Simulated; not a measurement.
C3H7F···CH3O (charge −1)

Input

```
crystal:
  periodic: [false, false, false]
  atoms:
    - {symbol: F, position_ang: [-1.528722, -0.060352, 2.569100]}
    - {symbol: C, position_ang: [-0.481466, 0.079354, 1.615027]}
    - {symbol: C, position_ang: [-0.782030, 1.223730, 0.690230]}
    - {symbol: C, position_ang: [-0.280690, -1.210826, 0.874928]}
    - {symbol: O, position_ang: [1.611565, 0.241736, -1.017293]}
    - {symbol: C, position_ang: [1.182288, -0.050045, -2.252239]}
    - {symbol: H, position_ang: [0.410336, 0.307755, 2.209426]}
    - {symbol: H, position_ang: [-0.867869, 2.168156, 1.235444]}
    - {symbol: H, position_ang: [-1.717139, 1.038555, 0.151924]}
    - {symbol: H, position_ang: [0.050163, 1.254263, -0.036045]}
    - {symbol: H, position_ang: [-0.018038, -2.025477, 1.556040]}
    - {symbol: H, position_ang: [-1.191266, -1.482151, 0.331452]}
    - {symbol: H, position_ang: [0.533554, -1.016930, 0.149234]}
    - {symbol: H, position_ang: [0.422073, -0.886548, -2.309261]}
    - {symbol: H, position_ang: [0.673366, 0.798034, -2.796138]}
    - {symbol: H, position_ang: [1.983975, -0.379255, -2.971827]}
basis:
  gaussian: {orbitals: "def2-TZVPPD.json"}
total_charge: -1
hamiltonian: {xc: pbe0, dispersion: d4}
output: {orbitals: {seedname: orbitals}}
```

Launched as:

```sh
dft run in.yaml --threads 2 --pin off --events-out ev --progress --plain --max-ram 20480MiB --backend cuda --devices 0, --max-vram 18GiB
```

The reactant side of a reaction path; geometry: PBE0-D4/def2-TZVP.

Level of theory: RKS PBE0-D4/def2-TZVPPD.

### Predict the electron density and electron localisation function between the atoms.

C–O (1.34 Å): the density is about 2.4 e/Å³ at the midpoint, with its minimum of 2.2 e/Å³ about 0.5 Å from C; the ELF peaks at about 0.85 between the atoms (a polar covalent bond).
C–F (1.42 Å): ρ at the midpoint is about 1.8 e/Å³, with its minimum of 1.5 e/Å³ about 0.5 Å from C; the ELF peaks at about 0.80 between the atoms (a polar covalent bond).
C–H (1.10 Å): the density is about 2.1 e/Å³ at the midpoint; the ELF climbs to about 1 towards the hydrogen, as it does in any bond to H (a covalent bond by its length).

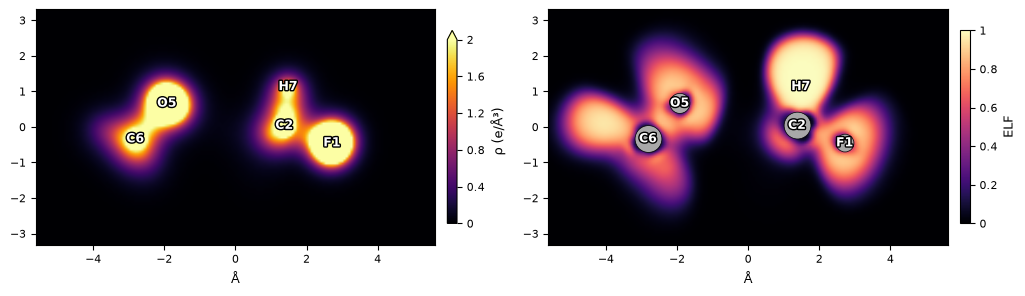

Computed electron density and electron localisation function on the plane of atoms F1, C2 and H7, in this order. Grey discs cover the atomic cores in the ELF map. 

The PBE0-D4/def2-TZVPPD run behind this (16 atoms in its input) needed 2.3 s of wall time on one NVIDIA H100 GPU, with 2 threads (processor not recorded). The GPU was shared, so the time is rough. The program was a development build.
